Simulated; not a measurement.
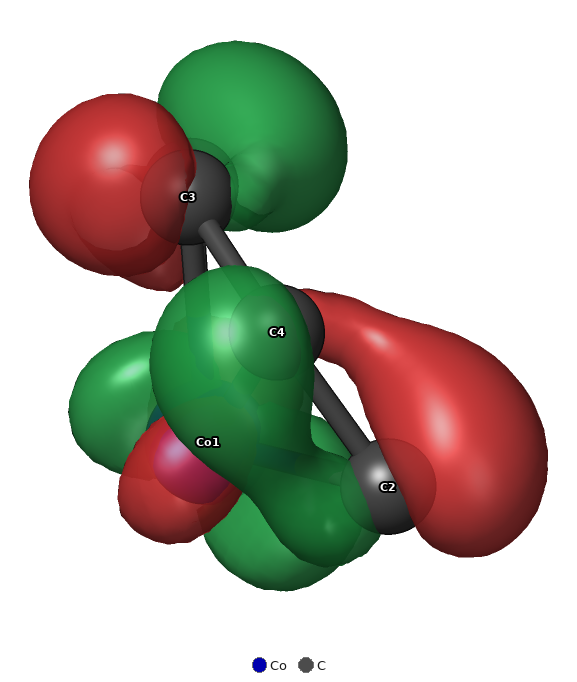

Figure 1: C4Co (charge −1). The HOMO at ±0.15 Å⁻³ᐟ² (green and red are the two phases), seen at an oblique angle.

Geometry: r2SCAN-D4/def2-SVPD.

These are results of RKS PBE0-D4/def2-TZVPD, not measurements.

```json
{"atom": "Co", "x (Å)": "-1.0085", "y (Å)": "-0.1013", "z (Å)": "0.2518"}
{"atom": "C", "x (Å)": "0.0599", "y (Å)": "-1.6188", "z (Å)": "0.0485"}
{"atom": "C", "x (Å)": "0.5774", "y (Å)": "0.8321", "z (Å)": "0.0198"}
{"atom": "C", "x (Å)": "0.7926", "y (Å)": "-0.5318", "z (Å)": "0.3376"}
{"atom": "C", "x (Å)": "-0.4214", "y (Å)": "1.4198", "z (Å)": "-0.6577"}
```

> Describe this orbital and give its energy.

It lies mainly on Co1 (about 45 %), C2 (about 15 %), C5 (about 15 %), C3 (about 10 %) and C4 (about 10 %). Its energy is −0.48 eV.

Cost: the PBE0-D4/def2-TZVPD single point behind this (5 atoms in its input) took 5.5 s on 4 threads of Arm Neoverse N1. The host was shared with other jobs. The program was a development build.
